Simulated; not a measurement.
## Single-point calculation of C$_{2}$H$_{6}$BO$_{2}$

System: C$_{2}$H$_{6}$BO$_{2}$, multiplicity 2.
Method: B3LYP/def2-SVP, UKS.

The geometry was optimised with PBE0/def2-SVP.

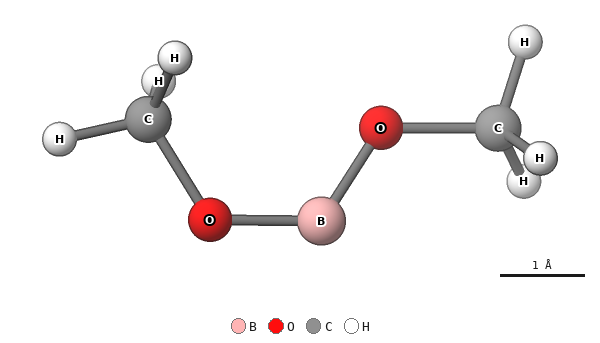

Figure 1. The structure (ball-and-stick view, seen at a tilt).

**The input**
```yaml
crystal:
  periodic: [false, false, false]
  atoms:
    - {symbol: B, position_ang: [0.005816, -0.005162, 0.024095]}
    - {symbol: O, position_ang: [0.818768, -0.975760, 0.461247]}
    - {symbol: C, position_ang: [1.025913, -1.196579, 1.844058]}
    - {symbol: O, position_ang: [-0.660961, 0.815597, 0.861780]}
    - {symbol: C, position_ang: [-1.517329, 1.837670, 0.412513]}
    - {symbol: H, position_ang: [1.456306, -0.306057, 2.329020]}
    - {symbol: H, position_ang: [0.080929, -1.443302, 2.353545]}
    - {symbol: H, position_ang: [1.723560, -2.037842, 1.954715]}
    - {symbol: H, position_ang: [-0.978682, 2.572163, -0.207394]}
    - {symbol: H, position_ang: [-2.355344, 1.431946, -0.176586]}
    - {symbol: H, position_ang: [-1.925308, 2.353946, 1.293075]}
basis:
  gaussian:
    orbitals: def2-SVP
magnetization:
  spin_polarized: true
  initial_magnetization: 1
hamiltonian:
  xc: {name: B3LYP}
```

Run as:
```bash
dft run input.yaml --threads 8 --pin off --max-ram 17400MiB --events-out events.jsonl --progress --plain --runs-dir runs
```

**Log**
```
Functional definition: B3LYP
  name "B3LYP"
  parameter a0 = 0.2
  parameter ax = 0.72
  parameter ac = 0.81
  exchange = (1 - a0 - ax)*slater_x + ax*b88_x + a0*exact_x
  correlation = (1 - ac)*vwn_rpa_c + ac*lyp_c
1104 factors; their error is unknown
mean field evaluation 1: about -6930.2506 eV, gradient 4.1e1 eV
mean field evaluation 2: about -6923.1572 eV, gradient 6.0e1 eV
mean field evaluation 4: about -6937.1781 eV, gradient 2.1e0 eV
mean field evaluation 8: about -6937.2017 eV, gradient 4.1e-2 eV
mean field evaluation 16: about -6937.1944 eV, gradient 5.5e-5 eV
mean field -6937.19440884 eV, -254.9371923257 hartree, gradient 4.3e-5 eV, S^2 0.751803; 0 other end points of the search recorded, 0 dependent functions left out
reference -6937.19464883 eV, -254.9372011452 hartree; 20, 19 occupied and 80, 81 virtual orbitals, 1104 factors
Total energy: -6937.19464883 eV, -254.9372011452 hartree
```

**Key numbers**

```csv
quantity,value
outcome,converged
total energy,−254.937201 hartree
basis functions,100
⟨S²⟩,0.752
SCF solution under orbital rotations,stable
hardware,"8 threads of Arm Neoverse V2, 24 GiB of memory available, shared host"
wall time,0.81 s (CPU time 5.2 s)
peak memory,0.24 GiB
```
